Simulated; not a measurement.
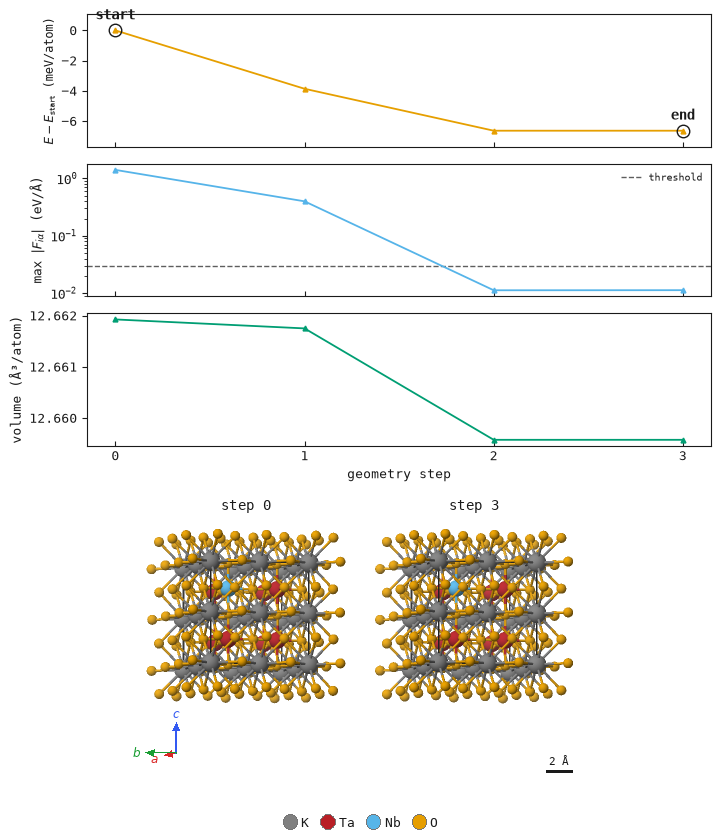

First and last geometry of a relaxation of a crystal of K$_{8}$Ta$_{7}$NbO$_{24}$ (a generated structure), with the history of the run. The picture is a ball-and-stick view of the cell of the calculation, seen from a free direction.

Level of theory: DFT, PBEsol, PAW, plane waves. (plane-wave cutoff 420 eV; k-point mesh 1 × 1 × 1; mesh shifted by (0.25, 0.25, 0.25); no spin polarisation; cell relaxed at fixed shape; force threshold 0.03 eV/Å; at most 80 steps)

**Did the run converge, and what did it change?**

It converged. Over 3 geometry steps the energy falls by 6.6 meV per atom. Largest force component: 1.4 eV/Å at the start, 0.011 eV/Å at the end. Pressure: 0.08 GPa at the start and −0.01 GPa at the end. An O atom moves most: 0.098 Å along [−1 −2 −2]. By element the largest moves are O 0.098 Å, K 0.062 Å, Ta 0.045 Å, Nb 0.016 Å. The cell doesn't change. Some distances before and after: K–O 2.928 → 2.816 Å, K–Ta 3.527 → 3.451 Å, K–O 2.745 → 2.816 Å, K–O 2.878 → 2.818 Å. Among the angles between lasting bonds that change: Ta–O–Ta 174.5° → 179.7°, K–O–Ta 94.8° → 89.9°, K–O–K 175.4° → 179.8°. The space group (tolerance 0.01 Å) goes from P1 (No. 1) to R3m (No. 160). Cost: 22 s on 1 × NVIDIA H100 80GB HBM3 with 2 threads of AMD EPYC 7R13 Processor, peak memory 1.3 GiB.

| step | E − E(0), meV/atom | largest force component, eV/Å | pressure, GPa | volume, Å³/atom |
| --- | --- | --- | --- | --- |
| 0 | 0.00 | 1.4094 | 0.08 | 12.662 |
| 1 | -3.86 | 0.3988 | 0.03 | 12.662 |
| 2 | -6.63 | 0.0112 | -0.01 | 12.660 |
| 3 | -6.63 | 0.0112 | -0.01 | 12.660 |
